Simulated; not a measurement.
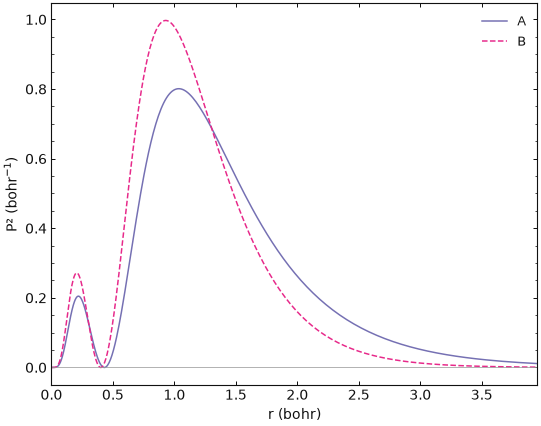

Two nuclei with the same 47 electrons, [Kr] 4d10 5s1 (high spin), were computed: Ag; In²⁺. Theory: scalar-relativistic Kohn-Sham, LDA (Slater exchange, Perdew-Wang correlation), spin-polarised, spherical densities, finite nucleus (computed with the in-house radial solver).

The plot shows P² of the 4d down orbital in both runs (large components where relativistic).

Assign A and B.

A is Ag (⟨r⟩ = 1.41 bohr, eigenvalue −7.53 eV); B is In²⁺ (⟨r⟩ = 1.16 bohr, eigenvalue −36.6 eV). The larger nuclear charge pulls the orbital in.

Of two timed runs behind this, the shorter took 11 s of wall time and the longer 12 s, on one thread (processor not recorded).
